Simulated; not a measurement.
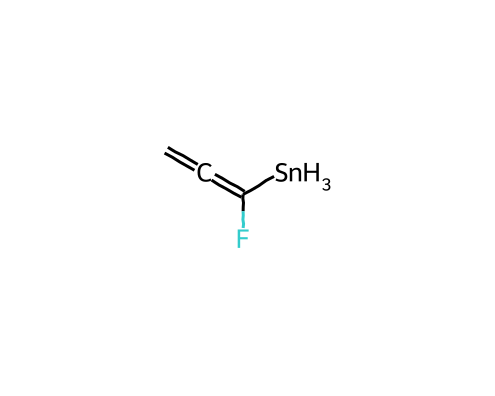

Skeletal drawing of a molecule.

**Give its SMILES.**

C=C=[C](F)[SnH3]

**Give the formula, hydrogens included.**

C3H5FSn.

**An optimisation with PBE0-D4/def2-TZVP gave a structure of which point group?**

Cs.

More results for the same structure follow; atom numbers are the same in all pictures, views and colours differ. Computed geometry: PBE0-D4/def2-TZVP optimisation. No frequency run is at hand to confirm it as a minimum.

### Levels of theory compared

No frequency run is at hand to confirm it as a minimum. Program: an electronic-structure code.

Compare HOMO energy (eV) at these levels: B3LYP-D4/def2-TZVPP; PBE-D4/def2-TZVPP; PBE0-D4/def2-TZVPP; r2SCAN-D4/def2-TZVPP; ωB97M-V/def2-TZVPP; ωB97X-V/def2-TZVPP.

```
               level  HOMO energy (eV)
 B3LYP-D4/def2-TZVPP             −7.23
   PBE-D4/def2-TZVPP             −6.20
  PBE0-D4/def2-TZVPP             −7.44
r2SCAN-D4/def2-TZVPP             −6.42
  ωB97M-V/def2-TZVPP             −9.64
  ωB97X-V/def2-TZVPP             −9.75
```

### Dipole moment

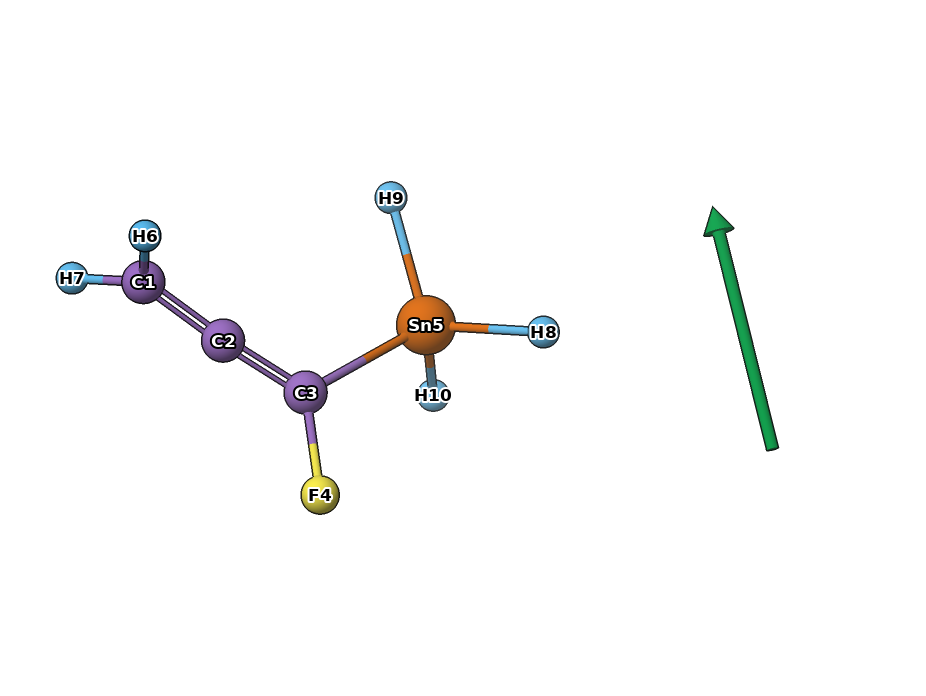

The arrow beside the molecule shows the direction of the dipole moment, from the negative to the positive end (its length means nothing). No frequency run is at hand to confirm it as a minimum. Method: RKS PBE-D4/def2-TZVPP, core potentials on Sn.

**Estimate the dipole moment.**

1.56 D; it points from the side of F4 to the side of H9 (the outermost atoms at the two ends).

### Charges

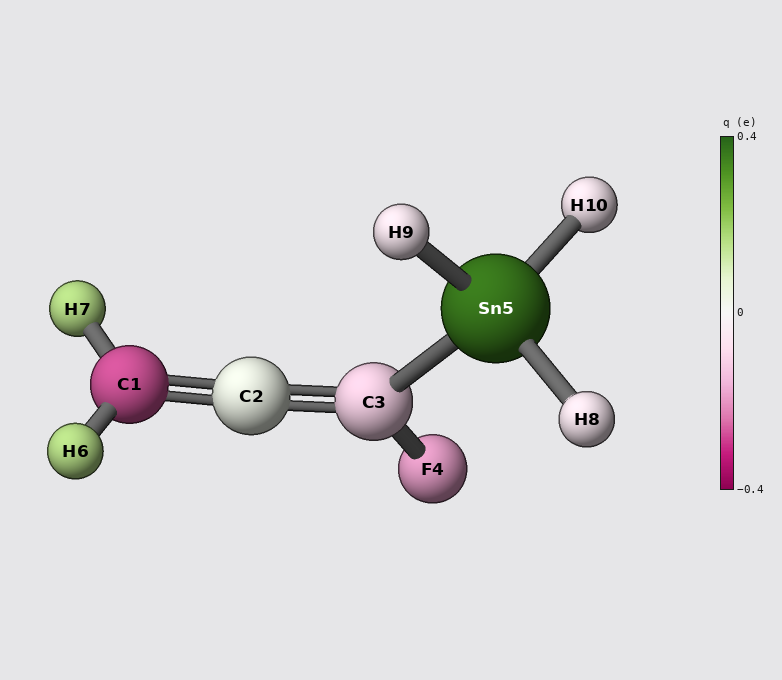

Atoms are coloured by their Mulliken charges. No frequency run is at hand to confirm it as a minimum. Method: RKS PBE0-D4/def2-TZVP, core potentials on Sn.

**Which atom carries the highest charge (most positive or least negative)?**

Sn5 (0.36 e).

**And the lowest?**

C1 (−0.27 e).

List the Mulliken charges.

```json
{"atom": "C1", "value (e)": "−0.27"}
{"atom": "C2", "value (e)": "0.03"}
{"atom": "C3", "value (e)": "−0.10"}
{"atom": "F4", "value (e)": "−0.19"}
{"atom": "Sn5", "value (e)": "0.36"}
{"atom": "H6", "value (e)": "0.15"}
{"atom": "H7", "value (e)": "0.15"}
{"atom": "H8", "value (e)": "−0.05"}
{"atom": "H9", "value (e)": "−0.04"}
{"atom": "H10", "value (e)": "−0.05"}
```

Mulliken values depend strongly on the basis set and can even reverse the polarity of a bond.

Wall times with 10 atoms in the input: PBE-D4/def2-TZVPP single point, 1.1 s; r2SCAN-D4/def2-TZVPP single point, 1.6 s; PBE0-D4/def2-TZVPP single point, 1.9 s; B3LYP-D4/def2-TZVPP single point, 2.4 s; wB97X-V/def2-TZVPP single point, 2.8 s; wB97M-V/def2-TZVPP single point, 4 s; PBE0-D4/def2-TZVP relaxation, 50 s. They ran on 4 threads of AMD EPYC 9R45. Launch command: `dft run in.yaml --threads 4 --pin off --events-out ev --progress --plain --max-ram 10444MiB`. This isn't a like-for-like benchmark. The hosts were shared, so the times are rough. The program was a development build.
